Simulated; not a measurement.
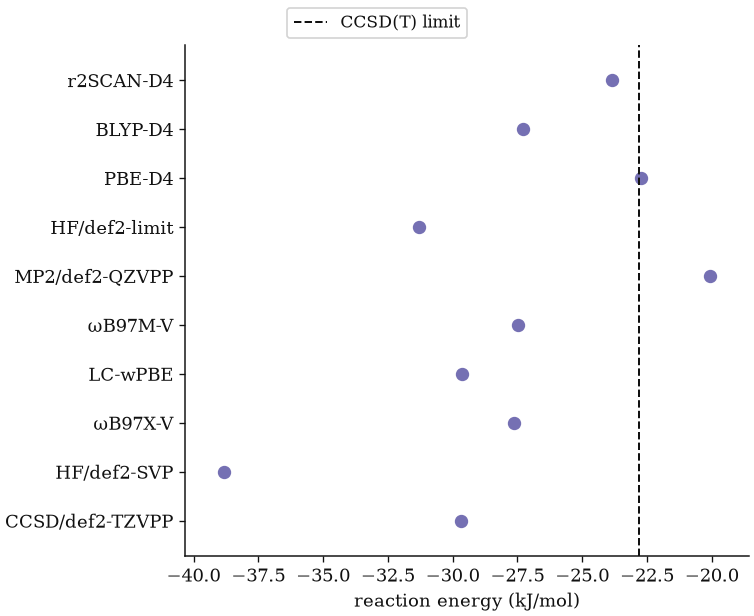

Electronic reaction energy of CH₅B₂Cl (BB(C)Cl) + H₂O (O) → CH₆B₂O (BB(C)O) + HCl (Cl) (SMILES in brackets) at several levels (functionals in def2-TZVPP unless a basis is named), isolated molecules at PBE0-D4 triple-zeta geometries, minima by their frequencies, no zero-point or thermal terms. The line is frozen-core CCSD(T) at the basis limit (MP2 extrapolated from triple and quadruple zeta, plus CCSD(T) less MP2 in a smaller set). No dispersion term is added to LC-wPBE. The distance of MP2/def2-QZVPP, HF/def2-SVP and CCSD/def2-TZVPP to the limit includes basis error. The limit lies 5.5 kJ/mol from CCSD(T)/def2-TZVPP, so the line itself is uncertain by a part of that.

What do zero-point energy and temperature add?

Answer. Zero-point change −1.8 kJ/mol; at 298.15 K and 1 bar the CCSD(T) limit plus thermal terms gives an enthalpy of reaction of −26.0 and a free energy of −22.6 kJ/mol (harmonic PBE0-D4 modes, ideal gas).

Which level comes closest to the line (CCSD(T) limit), and which misses most?

Answer. Closest PBE-D4 (−22.7 kJ/mol), against −22.8 kJ/mol; farthest HF/def2-SVP (−38.8 kJ/mol).
